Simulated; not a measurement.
**Geometry relaxation of GeSiH6OF2 (part 1 of 2)**

System: GeSiH6OF2.
Method: RKS B3LYP-D4/def2-SVP.

The input holds or restrains some coordinates. It belongs to a series of runs on one base structure; here: pulled along the bonds that form and break, towards end B. Figures and captions count atoms from 1; the log counts them from 0 in places.

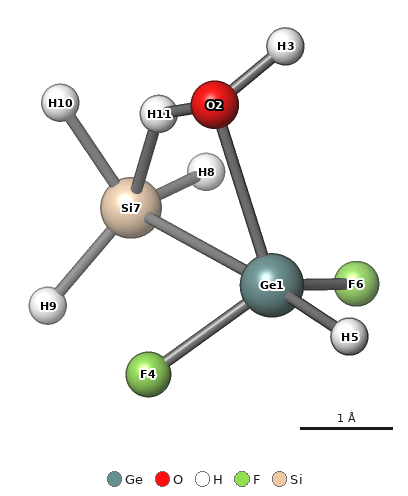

Figure 1. The input geometry (ball-and-stick view, seen at a tilt; atoms are numbered from 1 in the order of the input). Sticks mark near contacts. Bond lengths as drawn: F–Ge 1.68 Å, Ge–H 1.55 Å, Ge–O 2.12 Å, Ge–Si 2.61 Å, H–O 1.01 to 1.26 Å and H–Si 1.46 to 1.68 Å.

Summary:

```csv
quantity,value
outcome,converged under the restraints of the input
total energy,−71963.0015 eV
mean-field energy,−71962.6365 eV
"largest force (length of the vector) at the end, held atoms and coordinates included",0.936 eV/Å
hardware,"4 threads of Arm Neoverse V2, 24 GiB of memory available, shared host"
wall time,49 s (CPU time 3 min)
peak memory,0.32 GiB
```

Input:
```yaml
crystal:
  periodic: [false, false, false]
  atoms:
    - { symbol: Ge, position_ang: [0.0, 0.0, 0.0] }
    - { symbol: O, position_ang: [0.0, 0.0, 2.12] }
    - { symbol: H, position_ang: [-0.9095, -0.2814, 2.4571] }
    - { symbol: F, position_ang: [1.5842, 0.0, -0.5594] }
    - { symbol: H, position_ang: [-0.73, 1.2648, -0.5162] }
    - { symbol: F, position_ang: [-0.7913, -1.3709, -0.5594] }
    - { symbol: Si, position_ang: [1.3622, -2.0686, 0.823] }
    - { symbol: H, position_ang: [0.5435, -3.2713, 0.7008] }
    - { symbol: H, position_ang: [2.5654, -2.215, 0.0091] }
    - { symbol: H, position_ang: [1.7408, -1.8783, 2.2202] }
    - { symbol: H, position_ang: [0.69, -1.0478, 1.9692] }
basis:
  gaussian: { orbitals: def2-SVP }
hamiltonian:
  xc: b3lyp
  dispersion: d4
relax:
  f_tol: 0.15
  max_steps: 25
  restrain:
    - { distance: [0, 6], at: 2.31, k: 30.0 }
    - { distance: [10, 1], at: 1.01, k: 30.0 }
    - { distance: [0, 1], at: 2.97, k: 30.0 }
    - { distance: [10, 6], at: 2.66, k: 30.0 }
output:
  orbitals: {}
```

Launch command:
```bash
dft run input.yaml --threads 4 --pin off --max-ram 5120MiB --backend cpu --events-out ev --progress --plain --runs-dir out
```

What the program printed:
```
The last accepted step is kept in [file] (removed where the run ends without a failure and the disk answers)
Engine: dft, aarch64-unknown-linux-gnu
Functional definition: B3LYP
  parameter a0 = 0.2
  parameter ax = 0.72
  parameter ac = 0.81
  exchange = (1 - a0 - ax)*slater_x + ax*b88_x + a0*exact_x
  correlation = (1 - ac)*vwn_rpa_c + ac*lyp_c
1260 factors; integrals over basis functions are off by at most 5.2e-4 eV
mean field evaluation 1: about -71951.4382 eV, gradient 6.4e1 eV
mean field evaluation 2: about -71933.1245 eV, gradient 1.2e2 eV
mean field evaluation 4: about -71958.1127 eV, gradient 7.4e0 eV
mean field evaluation 8: about -71958.2222 eV, gradient 5.1e-1 eV
mean field evaluation 16: about -71958.2227 eV, gradient 4.7e-5 eV
mean field -71958.22272260 eV, -2644.4159100202 hartree, gradient 4.7e-5 eV, S^2 0.000000; 0 other end points of the search recorded, 0 dependent functions left out
the calculation of the forces begins
reference -71958.22298478 eV, -2644.4159196553 hartree; 39, 39 occupied and 83, 83 virtual orbitals, 1260 factors
relax step   1: F+E_penalty+E_count = -71958.61058541 eV  Δ(F+E_penalty+E_count) = +0.000e0 eV  max|allowed force component| = 3.221e0 eV/Å  E_restraint = 27.68761898 eV  max|allowed force component, restraints' pulls added| = 2.659e1 eV/Å  Δτ_max = 0.0000 Å  (28 SCF iters, accepted)
  distance Ge 0 - Si 6 = 2.6100 Å
  distance H 10 - O 1 = 1.2636 Å
  distance Ge 0 - O 1 = 2.1200 Å
  distance H 10 - Si 6 = 1.6756 Å
these checks for a lower state are left out or cut short: starts, cluster_reference, orbital_swaps, neighbouring_geometries, increment
1260 factors; integrals over basis functions are off by at most 7.7e-4 eV
mean field -71958.86068080 eV, -2644.4393545519 hartree, gradient 8.9e-5 eV, S^2 0.000000; 0 other end points of the search recorded, 0 dependent functions left out
[... from here on the field's lines of each further geometry are left out, up to the last ...]
relax step   2: F+E_penalty+E_count = -71959.24262148 eV  Δ(F+E_penalty+E_count) = -6.320e-1 eV  max|allowed force component| = 3.632e0 eV/Å  E_restraint = 13.78129068 eV  max|allowed force component, restraints' pulls added| = 1.766e1 eV/Å  Δτ_max = 0.1947 Å  (31 SCF iters, accepted)
relax step   3: F+E_penalty+E_count = -71959.72565260 eV  Δ(F+E_penalty+E_count) = -4.830e-1 eV  max|allowed force component| = 3.779e0 eV/Å  E_restraint = 5.34947596 eV  max|allowed force component, restraints' pulls added| = 1.166e1 eV/Å  Δτ_max = 0.1947 Å  (34 SCF iters, accepted)
relax step   4: F+E_penalty+E_count = -71960.51627601 eV  Δ(F+E_penalty+E_count) = -7.906e-1 eV  max|allowed force component| = 3.911e0 eV/Å  E_restraint = 1.06359854 eV  max|allowed force component, restraints' pulls added| = 4.774e0 eV/Å  Δτ_max = 0.1946 Å  (30 SCF iters, accepted)
relax step   5: F+E_penalty+E_count = -71961.62198448 eV  Δ(F+E_penalty+E_count) = -1.106e0 eV  max|allowed force component| = 2.418e0 eV/Å  E_restraint = 0.06574994 eV  max|allowed force component, restraints' pulls added| = 1.215e0 eV/Å  Δτ_max = 0.1915 Å  (33 SCF iters, accepted)
relax step   6: F+E_penalty+E_count = -71962.13112917 eV  Δ(F+E_penalty+E_count) = -5.091e-1 eV  max|allowed force component| = 1.785e0 eV/Å  E_restraint = 0.01948261 eV  max|allowed force component, restraints' pulls added| = 1.675e0 eV/Å  Δτ_max = 0.1993 Å  (29 SCF iters, accepted)
relax step   7: F+E_penalty+E_count = -71962.42652057 eV  Δ(F+E_penalty+E_count) = -2.954e-1 eV  max|allowed force component| = 1.574e0 eV/Å  E_restraint = 0.01537753 eV  max|allowed force component, restraints' pulls added| = 1.362e0 eV/Å  Δτ_max = 0.1999 Å  (29 SCF iters, accepted)
relax step   8: F+E_penalty+E_count = -71962.63317165 eV  Δ(F+E_penalty+E_count) = -2.067e-1 eV  max|allowed force component| = 1.320e0 eV/Å  E_restraint = 0.01401787 eV  max|allowed force component, restraints' pulls added| = 9.732e-1 eV/Å  Δτ_max = 0.1949 Å  (29 SCF iters, accepted)
relax step   9: F+E_penalty+E_count = -71962.73157888 eV  Δ(F+E_penalty+E_count) = -9.841e-2 eV  max|allowed force component| = 9.384e-1 eV/Å  E_restraint = 0.01677898 eV  max|allowed force component, restraints' pulls added| = 5.177e-1 eV/Å  Δτ_max = 0.2000 Å  (27 SCF iters, accepted)
relax step  10: F+E_penalty+E_count = -71962.77785074 eV  Δ(F+E_penalty+E_count) = -4.627e-2 eV  max|allowed force component| = 1.325e0 eV/Å  E_restraint = 0.01519853 eV  max|allowed force component, restraints' pulls added| = 1.135e0 eV/Å  Δτ_max = 0.1965 Å  (28 SCF iters, accepted)
relax step  11: F+E_penalty+E_count = -71962.84098161 eV  Δ(F+E_penalty+E_count) = -6.313e-2 eV  max|allowed force component| = 8.391e-1 eV/Å  E_restraint = 0.01398182 eV  max|allowed force component, restraints' pulls added| = 3.906e-1 eV/Å  Δτ_max = 0.1992 Å  (28 SCF iters, accepted)
relax step  12: F+E_penalty+E_count = -71962.86723586 eV  Δ(F+E_penalty+E_count) = -2.625e-2 eV  max|allowed force component| = 7.231e-1 eV/Å  E_restraint = 0.01721700 eV  max|allowed force component, restraints' pulls added| = 1.344e-1 eV/Å  Δτ_max = 0.1497 Å  (28 SCF iters, accepted)
relax step  13: F+E_penalty+E_count = -71962.87663684 eV  Δ(F+E_penalty+E_count) = -9.401e-3 eV  max|allowed force component| = 8.879e-1 eV/Å  E_restraint = 0.01631771 eV  max|allowed force component, restraints' pulls added| = 5.126e-1 eV/Å  Δτ_max = 0.1966 Å  (28 SCF iters, accepted)
relax step  14: F+E_penalty+E_count = -71962.90358330 eV  Δ(F+E_penalty+E_count) = -2.695e-2 eV  max|allowed force component| = 7.850e-1 eV/Å  E_restraint = 0.01738903 eV  max|allowed force component, restraints' pulls added| = 1.471e-1 eV/Å  Δτ_max = 0.1110 Å  (28 SCF iters, accepted)
relax step  15: F+E_penalty+E_count = -71962.91632509 eV  Δ(F+E_penalty+E_count) = -1.274e-2 eV  max|allowed force component| = 7.495e-1 eV/Å  E_restraint = 0.01953037 eV  max|allowed force component, restraints' pulls added| = 3.362e-1 eV/Å  Δτ_max = 0.2000 Å  (28 SCF iters, accepted)
relax step  16: F+E_penalty+E_count = -71962.92195804 eV  Δ(F+E_penalty+E_count) = -5.633e-3 eV  max|allowed force component| = 1.001e0 eV/Å  E_restraint = 0.01856850 eV  max|allowed force component, restraints' pulls added| = 7.371e-1 eV/Å  Δτ_max = 0.1870 Å  (28 SCF iters, accepted)
relax step  17: F+E_penalty+E_count = -71962.94614126 eV  Δ(F+E_penalty+E_count) = -2.418e-2 eV  max|allowed force component| = 6.669e-1 eV/Å  E_restraint = 0.01923135 eV  max|allowed force component, restraints' pulls added| = 7.924e-2 eV/Å  Δτ_max = 0.2000 Å  (27 SCF iters, accepted)
relax step  18: F+E_penalty+E_count = -71962.94155731 eV  Δ(F+E_penalty+E_count) = +4.584e-3 eV  max|allowed force component| = 1.374e0 eV/Å  E_restraint = 0.01491359 eV  max|allowed force component, restraints' pulls added| = 1.109e0 eV/Å  Δτ_max = 0.1940 Å  (29 SCF iters, rejected (line search))
relax step  19: F+E_penalty+E_count = -71962.95602736 eV  Δ(F+E_penalty+E_count) = -9.886e-3 eV  max|allowed force component| = 6.094e-1 eV/Å  E_restraint = 0.01995243 eV  max|allowed force component, restraints' pulls added| = 2.120e-1 eV/Å  Δτ_max = 0.0945 Å  (28 SCF iters, accepted)
relax step  20: F+E_penalty+E_count = -71962.96329498 eV  Δ(F+E_penalty+E_count) = -7.268e-3 eV  max|allowed force component| = 6.983e-1 eV/Å  E_restraint = 0.01893673 eV  max|allowed force component, restraints' pulls added| = 2.679e-1 eV/Å  Δτ_max = 0.0984 Å  (29 SCF iters, accepted)
relax step  21: F+E_penalty+E_count = -71962.96704272 eV  Δ(F+E_penalty+E_count) = -3.748e-3 eV  max|allowed force component| = 1.195e0 eV/Å  E_restraint = 0.01643535 eV  max|allowed force component, restraints' pulls added| = 8.678e-1 eV/Å  Δτ_max = 0.1499 Å  (28 SCF iters, accepted)
relax step  22: F+E_penalty+E_count = -71962.95996488 eV  Δ(F+E_penalty+E_count) = +7.078e-3 eV  max|allowed force component| = 1.420e0 eV/Å  E_restraint = 0.01357244 eV  max|allowed force component, restraints' pulls added| = 1.072e0 eV/Å  Δτ_max = 0.1911 Å  (27 SCF iters, rejected (line search))
relax step  23: F+E_penalty+E_count = -71962.98576192 eV  Δ(F+E_penalty+E_count) = -1.872e-2 eV  max|allowed force component| = 9.195e-1 eV/Å  E_restraint = 0.01810250 eV  max|allowed force component, restraints' pulls added| = 4.600e-1 eV/Å  Δτ_max = 0.0953 Å  (28 SCF iters, accepted)
the calculation of the forces begins
reference -71962.63651245 eV, -2644.5781138057 hartree; 39, 39 occupied and 83, 83 virtual orbitals, 1260 factors
relax step  24: F+E_penalty+E_count = -71963.00122527 eV  Δ(F+E_penalty+E_count) = -1.546e-2 eV  max|allowed force component| = 7.447e-1 eV/Å  E_restraint = 0.01921741 eV  max|allowed force component, restraints' pulls added| = 1.382e-1 eV/Å  Δτ_max = 0.0999 Å  (28 SCF iters, accepted)
  distance Ge 0 - Si 6 = 2.3332 Å
  distance H 10 - O 1 = 0.9853 Å
  distance Ge 0 - O 1 = 2.9637 Å
  distance H 10 - Si 6 = 2.6697 Å
1260 factors; integrals over basis functions are off by at most 6.5e-4 eV
mean field evaluation 192: about -71962.6363 eV, gradient 1.2e-2 eV
```

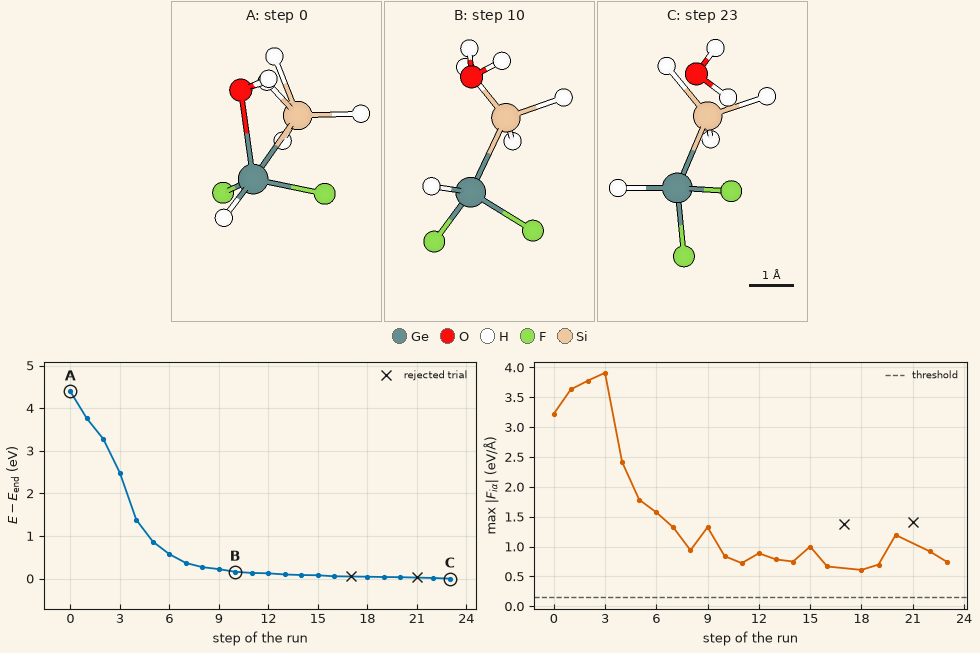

Figure 2. Frames of the restrained relaxation (ball-and-stick view, seen at an oblique angle) above the curves, on which the letters mark them (the first geometry is step 0 here and step 1 in the log).

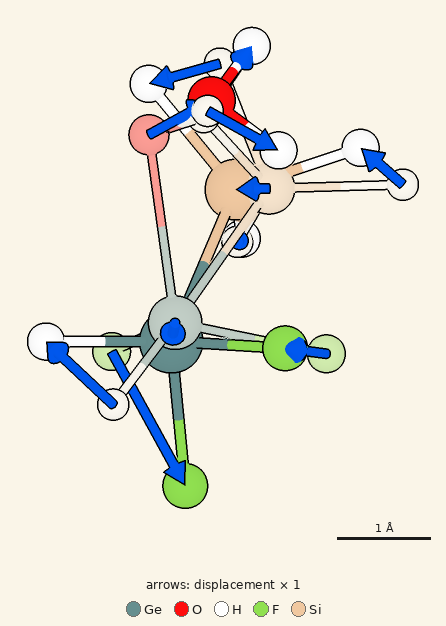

Figure 3. Start (faint) and end (solid) with the displacements as blue arrows, at true length (ball-and-stick view, seen at an oblique angle). The two geometries are laid on each other by the best rigid fit. The atom that moves furthest after the best rigid fit is F4 (1.68 Å). Largest moves by element: F 1.68 Å, H 1.35 Å, O 0.82 Å, Ge 0.58 Å, Si 0.39 Å. Distances before and after: Si7–H11 1.676 → 2.670 Å, Ge1–O2 2.120 → 2.964 Å, O2–H11 1.264 → 0.985 Å, Ge1–Si7 2.610 → 2.333 Å. New bonds form: O2–H11 (1.26 → 0.99 Å). Bonds break: Ge1–O2 (2.12 → 2.96 Å), Si7–H11 (1.68 → 2.67 Å). Among the angles that change: H5–Ge1–Si7 176.6° → 124.4°, F4–Ge1–Si7 67.2° → 109.4°, F6–Ge1–Si7 72.8° → 106.0°. After 23 geometry steps the energy has fallen by 4.391 eV. Largest force component: 3.2 eV/Å at the start, 0.74 eV/Å at the end. The line search rejected the trial steps at points 17, 21 (counted from 0) and went back. (Atoms are counted from 1 in the order of the input.)

```
mean field -71962.63625679 eV, -2644.5781044104 hartree, gradient 1.1e-5 eV, S^2 0.000000; 1 other end points of the search recorded, 0 dependent functions left out
the calculation of the forces begins
reference -71962.63651245 eV, -2644.5781138057 hartree; 39, 39 occupied and 83, 83 virtual orbitals, 1260 factors
Total energy: -71963.00148093 eV, -2644.5915261499 hartree
Atom 0 at     0.512433    -0.201121    -0.349143 Å, force    -0.418176     0.426594    -0.211688 eV/Å
Atom 1 at    -0.528249    -0.448643     2.414768 Å, force     0.344692    -0.728506     0.133526 eV/Å
Atom 2 at    -1.263982    -0.791637     1.877138 Å, force     0.080517     0.052215     0.024709 eV/Å
Atom 3 at     0.892425    -0.388823    -2.046582 Å, force     0.003872     0.016641     0.008922 eV/Å
Atom 4 at     0.597818     1.306062    -0.058774 Å, force     0.013772    -0.021105    -0.012398 eV/Å
Atom 5 at    -1.195782    -0.634323    -0.308688 Å, force    -0.020155     0.013242     0.027786 eV/Å
Atom 6 at     1.621922    -1.844499     0.880505 Å, force     0.537254    -0.514714     0.203981 eV/Å
Atom 7 at     0.631468    -2.893788     1.254822 Å, force    -0.011790     0.000577    -0.016654 eV/Å
Atom 8 at     2.709279    -2.472232     0.076008 Å, force    -0.018581     0.012396     0.004151 eV/Å
Atom 9 at     2.202124    -1.244803     2.112317 Å, force     0.030540    -0.002020     0.006696 eV/Å
Atom 10 at    -0.124156    -1.254693     2.812029 Å, force    -0.541944     0.744680    -0.169031 eV/Å
Dipole moment:     0.223858    -0.253347     0.546296 e Å
```

Trajectory as extended XYZ (Å, eV, eV/Å), 24 frames, from step=1 to step=24:
```
11
Properties=species:S:1:pos:R:3:forces:R:3 step=1 energy=-71958.61059
Ge    0.0000    0.0000    0.0000   -0.1056   0.1440   3.2214
O     0.0000    0.0000    2.1200   -1.6824  -0.2665   0.3896
H    -0.9095   -0.2814    2.4571    1.2338   0.5229  -0.2857
F     1.5842    0.0000   -0.5594    2.8055   2.0017  -2.2741
H    -0.7300    1.2648   -0.5162    0.0983  -0.2015   0.2915
F    -0.7913   -1.3709   -0.5594   -2.7075  -1.5052  -2.0068
Si    1.3622   -2.0686    0.8230    0.2711  -1.5335  -1.0360
H     0.5435   -3.2713    0.7008   -0.1337  -0.7137   0.3226
H     2.5654   -2.2150    0.0091    0.5203  -0.0441  -0.0273
H     1.7408   -1.8783    2.2202    0.8576  -0.6948   1.3539
H     0.6900   -1.0478    1.9692   -1.1572   2.2908   0.0508
11
Properties=species:S:1:pos:R:3:forces:R:3 step=2 energy=-71959.24262
Ge    0.0332   -0.0493   -0.0863   -0.1929   0.3641   3.5271
O     0.0009    0.0058    2.2730    0.4331  -1.3875  -0.1704
H    -0.9174   -0.2825    2.4642    0.4864  -0.0874   0.1532
F     1.6216    0.0157   -0.5897    3.6318   2.1475  -2.8189
H    -0.7268    1.2591   -0.5135    0.2343  -0.4324   0.2336
F    -0.8184   -1.3949   -0.5863   -3.2599  -2.0402  -2.5353
Si    1.3851   -2.1114    0.7067   -1.1604   0.5067   2.0338
H     0.5403   -3.2840    0.7005   -0.2395  -0.9719   0.0394
H     2.5847   -2.2190   -0.0029    1.6410  -0.3891  -0.8984
H     1.7431   -1.8886    2.2075    0.1942  -0.4366  -0.4445
H     0.6090   -0.9195    2.0912   -1.7681   2.7267   0.8806
11
Properties=species:S:1:pos:R:3:forces:R:3 step=3 energy=-71959.72565
Ge    0.0744   -0.1123   -0.1690   -0.6054   0.8996   3.5445
O     0.0091    0.0029    2.4162   -0.7008   0.6596   0.0540
H    -0.9178   -0.2889    2.4688    0.2453  -0.1091   0.1986
F     1.6690    0.0411   -0.6285    3.7786   2.1666  -2.8531
H    -0.7211    1.2491   -0.5101    0.5031  -0.8721   0.2381
F    -0.8592   -1.4216   -0.6217   -3.3655  -2.0792  -2.5925
Si    1.3830   -2.1237    0.6107   -1.5219   0.9647   3.7608
H     0.5375   -3.2953    0.6986   -0.2291  -0.9175  -0.1810
H     2.6082   -2.2256   -0.0175    2.0034  -0.4829  -1.2241
H     1.7397   -1.8903    2.1891   -0.0347  -0.3708  -1.3842
H     0.5325   -0.8039    2.2279   -0.0731   0.1412   0.4388
11
Properties=species:S:1:pos:R:3:forces:R:3 step=4 energy=-71960.51628
Ge    0.1295   -0.1995   -0.2164   -0.6537   1.0440   2.2837
O    -0.0263    0.0502    2.5851   -1.4515   1.2010  -0.1735
H    -0.9350   -0.2852    2.4777    0.1766   0.1431   0.2835
F     1.7335    0.1003   -0.7120    2.1871   1.6596  -2.1046
H    -0.6941    1.2030   -0.4998    0.7423  -1.2651   0.4026
F    -0.9344   -1.4459   -0.7007   -2.2484  -1.0059  -1.9195
Si    1.3700   -2.1218    0.5521   -0.7108   0.4628   3.9110
H     0.5350   -3.3157    0.6876   -0.1249  -0.5572  -0.3220
H     2.6441   -2.2397   -0.0446    1.2208  -0.3574  -0.9346
H     1.7373   -1.8982    2.1379   -0.1708  -0.2063  -1.4939
H     0.4955   -0.7160    2.3975    1.0334  -1.1186   0.0675
11
Properties=species:S:1:pos:R:3:forces:R:3 step=5 energy=-71961.62198
Ge    0.1908   -0.2886   -0.2127   -0.4805   0.8813   0.0560
O    -0.0977    0.1239    2.6846   -0.1177  -0.7424  -0.6849
H    -0.9673   -0.2842    2.5087    0.1745   0.2351   0.2935
F     1.7602    0.2080   -0.8681    0.0662   0.3933  -0.8574
H    -0.6152    1.0709   -0.4426    0.4562  -0.7419   0.6162
F    -1.0263   -1.4097   -0.8496   -0.2301   0.1031  -0.7677
Si    1.3794   -2.1352    0.6052    0.0593  -0.2046   2.4176
H     0.5332   -3.3474    0.6496   -0.0225  -0.1688  -0.1925
H     2.6510   -2.2607   -0.0900    0.3634  -0.1548  -0.4551
H     1.7456   -1.8980    2.1056   -0.0965  -0.1213  -0.8066
H     0.5016   -0.6475    2.5737   -0.1723   0.5209   0.3809
11
Properties=species:S:1:pos:R:3:forces:R:3 step=6 energy=-71962.13113
Ge    0.2386   -0.3357   -0.2728   -0.2561   0.6578  -0.2075
O    -0.1343    0.1611    2.6259    0.4848  -1.7852  -0.1776
H    -0.9905   -0.3134    2.5821    0.2746   0.3970   0.1377
F     1.7278    0.2665   -1.0559   -0.4789  -0.2323  -0.4005
H    -0.5541    0.9857   -0.2978    0.0917  -0.1325   0.4873
F    -1.0231   -1.3576   -1.0172    0.4569   0.2062  -0.4089
Si    1.3795   -2.1328    0.7109    0.2387  -0.4180   0.6753
H     0.5289   -3.3524    0.6347    0.0100   0.0255   0.0775
H     2.6024   -2.2680   -0.1136    0.0821  -0.0854  -0.0322
H     1.7815   -1.9060    2.1502   -0.0520  -0.0350  -0.2356
H     0.4985   -0.6160    2.7180   -0.8518   1.4019   0.0846
```
